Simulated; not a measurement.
# LiBi2: from a guess to a relaxed structure

Where does this trial cell of LiBi2 go when cell and atoms are let free?

Program: an electronic-structure code. Level of theory: DFT PBE, scalar-relativistic, plane waves, PAW. These are calculated values, not measurements.

### Step 1. Starting point

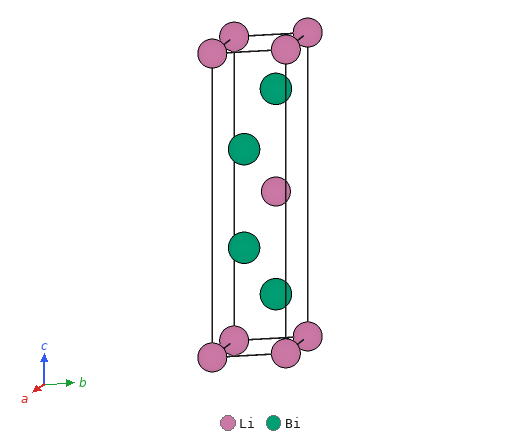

The starting structure, seen slightly off an axis (lithium pink, bismuth teal). Atoms on the faces are drawn again on the opposite ones.

Coordinates:

```
Li Bi
1.0
     3.70678    0.00000    0.00000
    -1.85339    3.21017    0.00000
     0.00000    0.00000   15.32754
Li Bi
2 4
Direct
  0.00000 0.00000 0.00000
  0.33333 0.66667 0.50000
  0.33333 0.66667 0.16219
  0.66667 0.33333 0.33781
  0.66667 0.33333 0.66219
  0.33333 0.66667 0.83781
```

The cell is invented: close-packed layers stacked ABCBCB|A (P-6m2, No. 187). The dimensions are guesses.

### Step 2. The guess as it stands, on a coarse mesh

File input.yaml:

```yaml
crystal:
  lattice:
    - [3.70678191, 0.0, 0.0]
    - [-1.85339095, 3.2101673, 0.0]
    - [0.0, 0.0, 15.32754451]
  atoms:
    - { symbol: Li, position: [0.0, 0.0, 0.0] }
    - { symbol: Li, position: [0.33333333, 0.66666667, 0.5] }
    - { symbol: Bi, position: [0.33333333, 0.66666667, 0.16218737] }
    - { symbol: Bi, position: [0.66666667, 0.33333333, 0.33781263] }
    - { symbol: Bi, position: [0.66666667, 0.33333333, 0.66218737] }
    - { symbol: Bi, position: [0.33333333, 0.66666667, 0.83781263] }
basis:
  ecutwfc: 420
kpoints:
  mp_grid: { grid: [6, 6, 1] }
hamiltonian:
  xc: pbe
scf:
  occupations: { method: gaussian, width: 0.1 }
  lower_state_search: "off"
output:
  forces: true
  stress: true
  eigenvalues: true
```

Launch:

```sh
$ dft run input.yaml --threads 1 --pin off --max-ram 2560MiB --backend cpu --events-out ev --progress --plain --runs-dir out
```

Output, cut to the lines that bear on the results:

```text
[...]
SCF converged after 8 iterations
Free energy (F): -49995.816665 eV
[...]
E sigma→0 (E₀):  -49995.807625 eV
Entropy (-TS):   -0.018081 eV (-3.013 meV/atom)
Fermi energy:    7.924092 eV
[...]
--- Forces (eV/Å), atoms counted from 1 ---
  atom   1  Li     0.00000000    -0.00000000     0.00000000
  atom   2  Li     0.00000000    -0.00000000     0.00000000
  atom   3  Bi     0.00000000     0.00000000    -0.46931171
  atom   4  Bi    -0.00000000    -0.00000000     0.43855285
  atom   5  Bi     0.00000000    -0.00000000    -0.43855285
  atom   6  Bi    -0.00000000     0.00000000     0.46931171
[...]
--- Stress (GPa, compression-positive) ---
       -4.098252       0.000000       0.000000
        0.000000      -4.098252      -0.000000
        0.000000      -0.000000      -0.499427
  P = ⅓ Tr σ = -2.8986 GPa (-28.986 kbar)
--- Band table (eV; the first three rows and the last of 7) ---
[...]
```

Run time: 11 s. Hardware: 1 thread of Intel Xeon at 2.50GHz (Skylake/Cascade Lake), shared host; peak memory 0.37 GiB.

The probe gives pressure -2.9 GPa, largest force 0.47 eV/Å, gap on this mesh none (metal). A cheap, loose relaxation comes first.

### Step 3. Coarse relaxation

input.yaml: that of step 2 with these lines changed.

```diff
@@ -25 +25,6 @@
   eigenvalues: true
+relax:
+  adjacent_minimum: "off"
+  f_tol: 0.04
+  max_steps: 70
+  cell: { stress_tol: 0.4 }
```

Launch:

```sh
$ dft run input.yaml --threads 1 --pin off --max-ram 2560MiB --backend cpu --events-out ev --progress --plain --runs-dir out
```

Output:

```text
Warning: RAYON_NUM_THREADS=1 ignored (pool sized by the plan → 1); use --threads N
Engine: dft, x86_64-unknown-linux-gnu
Pseudopotentials: kind: paw
Pseudopotential: Li, paw, valence charge 3, recommended cutoff 420 eV (normal), Li.paw
Pseudopotential: Bi, paw, valence charge 15, recommended cutoff 420 eV (normal), Bi.paw
Functional definition: PBE
  parameter kappa = 0.804
  parameter beta = 0.06672455060314922
  exchange = pbe_x(kappa = kappa, mu = beta*pi^2/3)
  correlation = pbe_c(beta = beta)
Crystal: 6 atoms, lattice volume = 182.388 Å³
Basis set: ecut = 420 eV, 3591 PW (Γ), exchange–correlation on 50×50×216 points (8 copies of the dense FFT grid, shifted against one another)
Bands: 40, of which v1, the nominal top of the filled ones, is band 33 counted from 1 (32 counted from 0)
Symmetry: 12 space group operations
Space group: P-6m2 (ITA 187), of the structure as read, at distance tolerance 5.7e-5 Å
k-points: 7 of 36 (time reversal used)
Non-local potential: Li, projectors of the file, l = 0: 3, l = 1: 2, l = 2: 1
Non-local potential: Bi, projectors of the file, l = 0: 2, l = 1: 2, l = 2: 2, l = 3: 2
PAW form: soft (Blöchl's): semilocal exchange-correlation on the pseudo side does not see the compensation charge
PAW one-centre angular grid: Li, 110 points (default); XC on 64 Gauss nodes
PAW one-centre angular grid: Bi, 590 points (default); XC on 64 Gauss nodes
Initial density: superposition of atomic densities (neutral atoms: chi_scale 0, normalization atom), corrected by the library's trained network
Initial wavefunctions: pseudopotential atomic-orbital guess
Functional: x = pbe(κ = 0.804, μ = 0.2195149727645171), c = pbe(β = 0.06672455060314922)
SCF iter   1: F=—  HF=-49995.833913 eV  |F-HF|=—  |Δ(HF+E_count)|=         —  Δρ=3.11e-3  dr2=5.31e-2  ethr=1.77e-3  ⟨swp⟩=7.4  Hψ=1206  notcnv=0
preconditioner: auto → Resta (q_TF=auto, 2.303 Å⁻¹)  ε∞=4.2  [insulator: Δε(μ)=0.215 eV  Ē_g=7.228 eV  σ=0.100 eV  W_gap=0.66  n_scr=40 (ndim 8)  ℏωp=12.9 eV  f_vac=0.000  D(μ)=3.50/eV (n_scr^D=8)  ε∞_Penn≈4.2]
SCF iter   2: F=—  HF=-49995.820473 eV  |F-HF|=—  |Δ(HF+E_count)|=   1.34e-2  Δρ=1.77e-3  dr2=1.74e-2  ethr=8.05e-5  ⟨swp⟩=1.1  Hψ=337  notcnv=0
SCF iter   3: F=—  HF=-49995.821274 eV  |F-HF|=—  |Δ(HF+E_count)|=   8.01e-4  Δρ=1.21e-3  dr2=8.58e-2  ethr=2.64e-5  ⟨swp⟩=2.0  Hψ=333  notcnv=0  recentre
SCF iter   4: F=—  HF=-49995.816615 eV  |F-HF|=—  |Δ(HF+E_count)|=   4.66e-3  Δρ=3.27e-4  dr2=7.30e-4  ethr=2.64e-5  ⟨swp⟩=1.9  Hψ=285  notcnv=0
SCF iter   5: F=—  HF=-49995.816557 eV  |F-HF|=—  |Δ(HF+E_count)|=   5.71e-5  Δρ=1.49e-4  dr2=6.22e-5  ethr=1.11e-6  ⟨swp⟩=2.0  Hψ=302  notcnv=0
SCF iter   6: F=—  HF=-49995.816664 eV  |F-HF|=—  |Δ(HF+E_count)|=   1.06e-4  Δρ=4.79e-5  dr2=5.52e-6  ethr=9.43e-8  ⟨swp⟩=2.3  Hψ=345  notcnv=0
SCF iter   7: F=—  HF=-49995.816665 eV  |F-HF|=—  |Δ(HF+E_count)|=   1.37e-6  Δρ=9.66e-6  dr2=3.11e-7  ethr=8.36e-9  ⟨swp⟩=2.1  Hψ=345  notcnv=0
SCF iter   8: F=-49995.816665 eV  HF=-49995.816665 eV  |F-HF|=5.22e-9  |Δ(HF+E_count)|=   5.44e-8  Δρ=2.47e-6  dr2=1.35e-8  ethr=1.52e-10  ⟨swp⟩=9.6  Hψ=1340  notcnv=0
SCF 1 converged in 8 iterations: F = -49995.816665 eV  dr2 = 1.35e-8
relax step   1: F+E_penalty+E_count = -49995.81666518 eV  Δ(F+E_penalty+E_count) = +0.000e0 eV  max|allowed force component| = 4.693e-1 eV/Å  Δτ_max = 0.0000 Å  P = -2.899 GPa  Ω = 182.388 Å³  (8 SCF iters, dr2 threshold 1.00e-7 eV, accepted)
Crystal: 6 atoms, lattice volume = 163.269 Å³
Basis set: ecut = 420 eV, 3165 PW (Γ), exchange–correlation on 50×50×216 points (8 copies of the dense FFT grid, shifted against one another)
Initial density: handed on by an earlier stage of this run
Initial wavefunctions: those handed on with the density
iter 1 solved again at ethr=3.32e-4 eV; its pass at ethr=3.10e-3 eV (dr2=2.19e-1 eV) is discarded
SCF iter   1: F=—  HF=-49996.294545 eV  |F-HF|=—  |Δ(HF+E_count)|=         —  Δρ=5.10e-3  dr2=2.19e-1  ethr=3.32e-4  ⟨swp⟩=1.0  Hψ=1607  notcnv=0
preconditioner: auto → Resta (q_TF=auto, 2.346 Å⁻¹)  ε∞=2.5  [insulator: Δε(μ)=0.223 eV  Ē_g=18.810 eV  σ=0.100 eV  W_gap=0.81  n_scr=40 (ndim 8)  ℏωp=22.9 eV  f_vac=0.000  D(μ)=2.62/eV (n_scr^D=8)  ε∞_Penn≈2.5]
SCF iter   2: F=—  HF=-49996.249840 eV  |F-HF|=—  |Δ(HF+E_count)|=   4.47e-2  Δρ=2.43e-3  dr2=1.64e-2  ethr=3.32e-4  ⟨swp⟩=2.9  Hψ=381  notcnv=0
SCF iter   3: F=—  HF=-49996.245758 eV  |F-HF|=—  |Δ(HF+E_count)|=   4.08e-3  Δρ=1.19e-3  dr2=4.78e-3  ethr=2.48e-5  ⟨swp⟩=2.9  Hψ=503  notcnv=0
SCF iter   4: F=—  HF=-49996.245207 eV  |F-HF|=—  |Δ(HF+E_count)|=   5.52e-4  Δρ=4.25e-4  dr2=8.22e-3  ethr=7.24e-6  ⟨swp⟩=1.9  Hψ=309  notcnv=0
SCF iter   5: F=—  HF=-49996.244825 eV  |F-HF|=—  |Δ(HF+E_count)|=   3.81e-4  Δρ=1.72e-4  dr2=1.19e-4  ethr=7.24e-6  ⟨swp⟩=1.6  Hψ=289  notcnv=0
SCF iter   6: F=—  HF=-49996.244932 eV  |F-HF|=—  |Δ(HF+E_count)|=   1.07e-4  Δρ=4.84e-5  dr2=5.31e-6  ethr=1.81e-7  ⟨swp⟩=1.6  Hψ=297  notcnv=0
SCF iter   7: F=-49996.244933 eV  HF=-49996.244933 eV  |F-HF|=2.61e-7  |Δ(HF+E_count)|=   1.11e-6  Δρ=7.16e-6  dr2=3.50e-7  ethr=9.09e-10  ⟨swp⟩=5.3  Hψ=1284  notcnv=0
SCF 2 converged in 7 iterations: F = -49996.244933 eV  dr2 = 3.50e-7
relax step   2: F+E_penalty+E_count = -49996.24493257 eV  Δ(F+E_penalty+E_count) = -4.283e-1 eV  max|allowed force component| = 1.219e-1 eV/Å  Δτ_max = 0.1532 Å  P = -0.630 GPa  Ω = 163.269 Å³  energy of the carried Pulay correction = +2.853e-3 eV  (7 SCF iters, dr2 threshold 6.00e-7 eV, accepted)
Crystal: 6 atoms, lattice volume = 158.247 Å³
Basis set: ecut = 420 eV, 3093 PW (Γ), exchange–correlation on 50×50×216 points (8 copies of the dense FFT grid, shifted against one another)
iter 1 solved again at ethr=2.14e-5 eV; its pass at ethr=3.10e-3 eV (dr2=1.41e-2 eV) is discarded
SCF iter   1: F=—  HF=-49996.253925 eV  |F-HF|=—  |Δ(HF+E_count)|=         —  Δρ=1.67e-3  dr2=1.44e-2  ethr=2.14e-5  ⟨swp⟩=2.0  Hψ=1401  notcnv=0
preconditioner: auto → Resta (q_TF=auto, 2.358 Å⁻¹)  ε∞=2.5  [insulator: Δε(μ)=0.279 eV  Ē_g=18.955 eV  σ=0.100 eV  W_gap=0.84  n_scr=40 (ndim 8)  ℏωp=23.2 eV  f_vac=0.000  D(μ)=2.49/eV (n_scr^D=8)  ε∞_Penn≈2.5]
SCF iter   2: F=—  HF=-49996.250782 eV  |F-HF|=—  |Δ(HF+E_count)|=   3.14e-3  Δρ=8.12e-4  dr2=1.29e-3  ethr=2.14e-5  ⟨swp⟩=2.0  Hψ=319  notcnv=0
SCF iter   3: F=—  HF=-49996.250440 eV  |F-HF|=—  |Δ(HF+E_count)|=   3.42e-4  Δρ=3.59e-4  dr2=3.60e-4  ethr=1.95e-6  ⟨swp⟩=1.9  Hψ=324  notcnv=0
SCF iter   4: F=—  HF=-49996.250511 eV  |F-HF|=—  |Δ(HF+E_count)|=   7.02e-5  Δρ=1.16e-4  dr2=6.25e-4  ethr=5.46e-7  ⟨swp⟩=2.0  Hψ=322  notcnv=0
SCF iter   5: F=—  HF=-49996.250486 eV  |F-HF|=—  |Δ(HF+E_count)|=   2.50e-5  Δρ=4.07e-5  dr2=6.38e-6  ethr=5.46e-7  ⟨swp⟩=1.6  Hψ=287  notcnv=0
SCF iter   6: F=-49996.250486 eV  HF=-49996.250486 eV  |F-HF|=3.07e-8  |Δ(HF+E_count)|=   4.73e-7  Δρ=6.51e-6  dr2=1.33e-7  ethr=9.09e-10  ⟨swp⟩=5.4  Hψ=1283  notcnv=0
SCF 3 converged in 6 iterations: F = -49996.250486 eV  dr2 = 1.33e-7
relax step   3: F+E_penalty+E_count = -49996.25048618 eV  Δ(F+E_penalty+E_count) = -5.554e-3 eV  max|allowed force component| = 1.098e-1 eV/Å  Δτ_max = 0.0616 Å  P = +0.517 GPa  Ω = 158.247 Å³  energy of the carried Pulay correction = +3.656e-3 eV  (6 SCF iters, dr2 threshold 6.00e-7 eV, accepted)
Crystal: 6 atoms, lattice volume = 160.036 Å³
Basis set: ecut = 420 eV, 3105 PW (Γ), exchange–correlation on 50×50×216 points (8 copies of the dense FFT grid, shifted against one another)
iter 1 solved again at ethr=1.69e-6 eV; its pass at ethr=3.10e-3 eV (dr2=1.12e-3 eV) is discarded
SCF iter   1: F=—  HF=-49996.258049 eV  |F-HF|=—  |Δ(HF+E_count)|=         —  Δρ=6.53e-4  dr2=1.15e-3  ethr=1.69e-6  ⟨swp⟩=2.3  Hψ=1583  notcnv=0
preconditioner: auto → Resta (q_TF=auto, 2.354 Å⁻¹)  ε∞=2.5  [insulator: Δε(μ)=0.260 eV  Ē_g=18.949 eV  σ=0.100 eV  W_gap=0.83  n_scr=40 (ndim 8)  ℏωp=23.1 eV  f_vac=0.000  D(μ)=2.50/eV (n_scr^D=8)  ε∞_Penn≈2.5]
SCF iter   2: F=—  HF=-49996.257804 eV  |F-HF|=—  |Δ(HF+E_count)|=   2.44e-4  Δρ=3.35e-4  dr2=1.70e-4  ethr=1.69e-6  ⟨swp⟩=2.0  Hψ=317  notcnv=0
SCF iter   3: F=—  HF=-49996.257852 eV  |F-HF|=—  |Δ(HF+E_count)|=   4.75e-5  Δρ=1.21e-4  dr2=4.04e-5  ethr=2.58e-7  ⟨swp⟩=2.3  Hψ=446  notcnv=0
SCF iter   4: F=—  HF=-49996.257846 eV  |F-HF|=—  |Δ(HF+E_count)|=   5.69e-6  Δρ=2.64e-5  dr2=1.11e-5  ethr=6.12e-8  ⟨swp⟩=2.0  Hψ=319  notcnv=0
SCF iter   5: F=—  HF=-49996.257846 eV  |F-HF|=—  |Δ(HF+E_count)|=   3.26e-7  Δρ=1.51e-5  dr2=1.33e-6  ethr=1.69e-8  ⟨swp⟩=1.6  Hψ=287  notcnv=0
SCF iter   6: F=-49996.257846 eV  HF=-49996.257846 eV  |F-HF|=4.19e-8  |Δ(HF+E_count)|=   2.91e-8  Δρ=4.40e-6  dr2=8.14e-8  ethr=9.09e-10  ⟨swp⟩=5.7  Hψ=989  notcnv=0
SCF 4 converged in 6 iterations: F = -49996.257846 eV  dr2 = 8.14e-8
relax step   4: F+E_penalty+E_count = -49996.25784588 eV  Δ(F+E_penalty+E_count) = -7.360e-3 eV  max|allowed force component| = 8.927e-3 eV/Å  Δτ_max = 0.0224 Å  P = +0.021 GPa  Ω = 160.036 Å³  energy of the carried Pulay correction = +3.368e-3 eV  (6 SCF iters, dr2 threshold 6.00e-7 eV, accepted)
Basis set: ecut = 420 eV, 3105 PW (Γ), exchange–correlation on 48×48×216 points (8 copies of the dense FFT grid, shifted against one another)
Initial wavefunctions: pseudopotential atomic-orbital guess (no wavefunctions were taken with the density)
iter 1 solved again at ethr=2.73e-7 eV; its pass at ethr=3.10e-3 eV (dr2=1.80e-4 eV) is discarded
SCF iter   1: F=—  HF=-49996.254426 eV  |F-HF|=—  |Δ(HF+E_count)|=         —  Δρ=1.55e-4  dr2=7.34e-6  ethr=2.73e-7  ⟨swp⟩=3.4  Hψ=1985  notcnv=0
preconditioner: auto → Resta (q_TF=auto, 2.354 Å⁻¹)  ε∞=2.5  [insulator: Δε(μ)=0.263 eV  Ē_g=18.943 eV  σ=0.100 eV  W_gap=0.83  n_scr=40 (ndim 8)  ℏωp=23.1 eV  f_vac=0.000  D(μ)=2.49/eV (n_scr^D=8)  ε∞_Penn≈2.5]
SCF iter   2: F=—  HF=-49996.254447 eV  |F-HF|=—  |Δ(HF+E_count)|=   2.12e-5  Δρ=7.68e-5  dr2=1.64e-6  ethr=1.11e-8  ⟨swp⟩=2.6  Hψ=493  notcnv=0
SCF iter   3: F=—  HF=-49996.254469 eV  |F-HF|=—  |Δ(HF+E_count)|=   2.17e-5  Δρ=1.13e-5  dr2=8.06e-7  ethr=2.48e-9  ⟨swp⟩=3.0  Hψ=502  notcnv=0
SCF iter   4: F=—  HF=-49996.254469 eV  |F-HF|=—  |Δ(HF+E_count)|=   1.50e-8  Δρ=5.22e-6  dr2=2.58e-7  ethr=1.22e-9  ⟨swp⟩=1.6  Hψ=289  notcnv=0
SCF iter   5: F=—  HF=-49996.254469 eV  |F-HF|=—  |Δ(HF+E_count)|=  1.53e-10  Δρ=1.89e-6  dr2=2.94e-8  ethr=3.91e-10  ⟨swp⟩=1.0  Hψ=280  notcnv=0
SCF iter   6: F=-49996.254469 eV  HF=-49996.254469 eV  |F-HF|=1.22e-9  |Δ(HF+E_count)|=  1.09e-10  Δρ=4.19e-7  dr2=1.39e-9  ethr=5.82e-12  ⟨swp⟩=3.9  Hψ=985  notcnv=0
SCF 5 converged in 6 iterations: F = -49996.254469 eV  dr2 = 1.39e-9
relax step   5: F+E_penalty+E_count = -49996.25446909 eV  Δ(F+E_penalty+E_count) = +3.377e-3 eV  max|allowed force component| = 9.086e-3 eV/Å  Δτ_max = 0.0000 Å  P = +0.018 GPa  Ω = 160.036 Å³  stress off target by 2.38e-1 GPa  SCF on the basis re-selected at this cell (its energy is not comparable with the rows above)  (6 SCF iters)
basis re-selected at this cell: Δ(F+E_penalty+E_count) = +3.377e-3 eV, ΔP = -0.004 GPa vs the last step (what re-selecting the basis moved, of the pressure what is left beyond the Pulay correction that the steps carried, after the strain that the cell walked since its last selection, with what the two solves' SCF thresholds leave and, on support functions, any second-order correction that the steps lacked; it is no measure of the basis error at this ecutwfc). The dense FFT grid was sized anew with the basis: this SCF ran on 24×24×108 points, the steps before it on 25×25×108, so part of this shift can come from that change (see relax.cell in the input reference). This SCF's stress stands 2.38e-1 GPa from its target on what of the cell is left free (relax.cell.stress_tol is 4.00e-1 GPa) and its largest allowed force component is 9.09e-3 eV/Å (relax.f_tol is 4.00e-2 eV/Å): within both
SCF converged after 6 iterations
Free energy (F): -49996.254469 eV
Harris-Foulkes:  -49996.254469 eV  (|F-HF|=1.22e-9)
Internal energy: -49996.242018 eV  (E = F + TS)
E sigma→0 (E₀):  -49996.248244 eV
Entropy (-TS):   -0.012451 eV (-2.075 meV/atom)
Fermi energy:    9.246689 eV
--- Per-component energies (eV) ---
  E_band       = -598.757078
  E_kinetic    = 1251.798931
  E_local      = -6596.351058  (includes V_loc(G=0)·N_el)
  E_nonlocal   = 2171.842518
  E_hartree    = 2173.864678
  E_xc         = -626.073590
  E_vxc        = -604.062301  (∫ρ·V_xc dr)
  E_paw        = -42694.664324  (= ΣΔE_a)
  E_vpaw       = -1169.712538  (= ΣTr[D̂ρ^β])
  E_aug_tail   = -0.001722  (compensation charges beyond the density's cutoff)
  E_ewald      = -5676.657452
  E_smearing   = -0.012451  (= −TS)
  E_closure    = 0.000000  (closes the sum)
  Σ components = -49996.254469   (vs F -49996.254469, Δ=0.00e0)
--- Forces (eV/Å), atoms counted from 1 ---
  atom   1  Li     0.00000000    -0.00000000    -0.00000000
  atom   2  Li     0.00000000    -0.00000000    -0.00000000
  atom   3  Bi     0.00000000    -0.00000000    -0.00456261
  atom   4  Bi     0.00000000     0.00000000     0.00908611
  atom   5  Bi     0.00000000     0.00000000    -0.00908611
  atom   6  Bi    -0.00000000    -0.00000000     0.00456261
  max |Σ_I F_I| component: 1.62e-16 eV/Å
--- Stress (GPa, compression-positive) ---
       -0.092462      -0.000000      -0.000000
       -0.000000      -0.092462       0.000000
       -0.000000       0.000000       0.238418
  P = ⅓ Tr σ = 0.0178 GPa (0.178 kbar)
--- Band table (eV; the first three rows and the last of 7) ---
  k-point 0: bands = ["-37.1882", "-37.1690", "-13.5678", "-13.5678", "-13.5677", "-13.5677", "-13.5539", "-13.5539", "-13.5538", "-13.5538", "-13.4886", "-13.4837", "-13.4685", "-13.4647", "-13.4315", "-13.4315", "-13.4305", "-13.4305", "-13.3919", "-13.3919", "-13.3910", "-13.3910", "-3.5357", "-3.4630", "-2.3990", "-2.2589", "4.6640", "5.6902", "7.2833", "9.5832", "12.5492", "13.3115", "13.3115", "13.5140", "13.5140", "13.9458", "13.9458", "14.2167", "14.2167", "16.1904"]
  k-point 1: bands = ["-37.1876", "-37.1684", "-13.5747", "-13.5745", "-13.5593", "-13.5592", "-13.5339", "-13.5338", "-13.5200", "-13.5199", "-13.4696", "-13.4650", "-13.4583", "-13.4559", "-13.4378", "-13.4368", "-13.4342", "-13.4317", "-13.4053", "-13.4042", "-13.3932", "-13.3923", "-3.1221", "-3.0459", "-2.0266", "-1.8835", "5.0917", "6.1599", "7.5266", "9.4728", "10.1880", "10.7525", "10.8724", "11.2568", "12.2265", "12.4577", "12.9757", "13.1762", "13.5738", "15.4841"]
  k-point 2: bands = ["-37.1864", "-37.1673", "-13.5960", "-13.5957", "-13.5735", "-13.5734", "-13.4860", "-13.4847", "-13.4676", "-13.4673", "-13.4580", "-13.4561", "-13.4547", "-13.4544", "-13.4442", "-13.4436", "-13.4020", "-13.3980", "-13.3965", "-13.3955", "-13.3858", "-13.3820", "-1.9827", "-1.8943", "-1.0738", "-0.9255", "6.1434", "6.2089", "6.3865", "7.0254", "7.3143", "7.9113", "8.6295", "10.9053", "10.9174", "11.1459", "11.9673", "12.4038", "12.8081", "13.4951"]
  k-point 6: bands = ["-37.1856", "-37.1664", "-13.5026", "-13.5024", "-13.5022", "-13.5021", "-13.4927", "-13.4919", "-13.4893", "-13.4892", "-13.4822", "-13.4820", "-13.4746", "-13.4727", "-13.4626", "-13.4615", "-13.4222", "-13.4210", "-13.3809", "-13.3763", "-13.3670", "-13.3630", "-0.3942", "-0.3599", "-0.2591", "-0.2456", "5.9780", "6.0980", "6.2240", "6.2808", "6.4259", "6.6202", "7.0903", "7.3676", "8.7919", "8.8355", "10.3196", "10.4391", "12.0486", "12.4922"]
--- Relaxed structure (4 steps of the walk, 4 accepted, 1 SCFs on fresh bases) ---
  F+E_penalty+E_count = -49996.25446909 eV   max|allowed force component| = 9.086e-3 eV/Å   (the final SCF, on the basis selected at the relaxed cell)
  cell:  # Å, volume = 160.0356 Å³
    - [3.5109735034711465, -2.734260560009677e-9, 5.12913415252287e-18]
    - [-1.7554867493676343, 3.0405922473871954, -2.5645670728021585e-18]
    - [2.120897153747686e-17, -6.749563005612114e-32, 14.991011743764918]
  atoms:
    - { symbol: Li, position: [-1.233581137323534e-17, -4.831526130661954e-17, 8.376770952584612e-35] }
    - { symbol: Li, position: [0.33333333333333337, 0.6666666666666667, 0.5000000000000001] }
    - { symbol: Bi, position: [0.33333333333333337, 0.6666666666666667, 0.1496369641674721] }
    - { symbol: Bi, position: [0.666666666666667, 0.3333333333333333, 0.34726852542430164] }
    - { symbol: Bi, position: [0.666666666666667, 0.3333333333333333, 0.6527314745756987] }
    - { symbol: Bi, position: [0.33333333333333337, 0.6666666666666667, 0.8503630358325284] }
```

Run time: 56 s. Hardware: 1 thread of Intel Xeon at 2.50GHz (Skylake/Cascade Lake), shared host; peak memory 0.41 GiB.

Relaxation path:

| step | energy from step 1 (eV/cell) | largest force component (eV/Å) | pressure (GPa) | volume (Å³) |
| --- | --- | --- | --- | --- |
| 1 | 0.0000 | 0.4693 | -2.90 | 182.39 |
| 2 | -0.4283 | 0.1219 | -0.63 | 163.27 |
| 3 | -0.4338 | 0.1098 | 0.52 | 158.25 |
| 4 | -0.4412 | 0.0089 | 0.02 | 160.04 |
| 5 | -0.4378 | 0.0091 | 0.02 | 160.04 |

Step 1 is the start. Step 5 repeats the geometry before it on a plane-wave basis chosen anew for that cell, so its energy need not be comparable with the rows above.

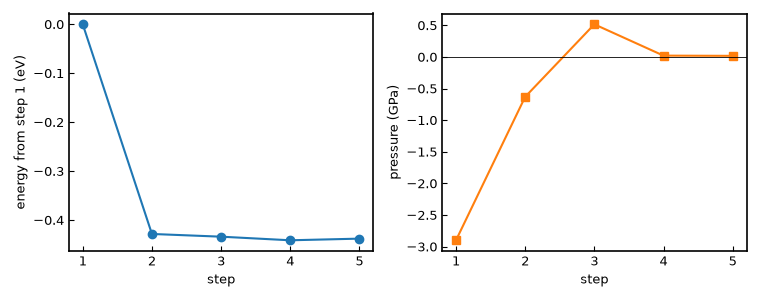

Energy and pressure along the relaxation.

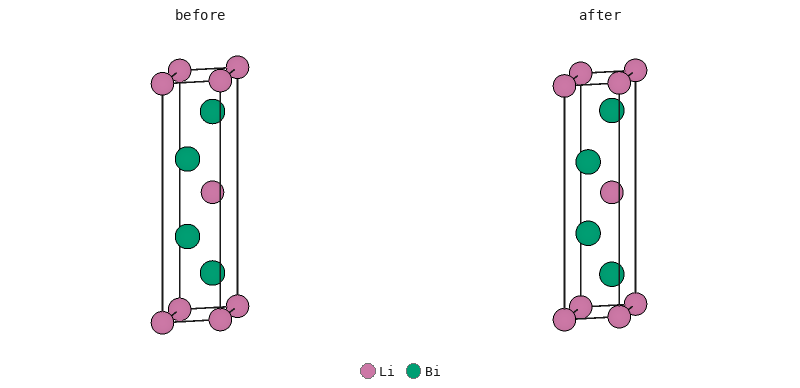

Before and after, at one scale.

|  | before | after | change |
| --- | --- | --- | --- |
| a (Å) | 3.707 | 3.511 | -5.3 % |
| b (Å) | 3.707 | 3.511 | -5.3 % |
| c (Å) | 15.328 | 14.991 | -2.2 % |
| volume (Å³/atom) | 30.40 | 26.67 | -12.3 % |
| shortest distance (Å) | 3.280 | 3.023 | -7.8 % |
| space group (0.01 Å) | P-6m2 | P-6m2 | same |

The run keeps the 12 symmetry operations of the start, so it could not have lowered the symmetry.

[end of part 1 of 3]
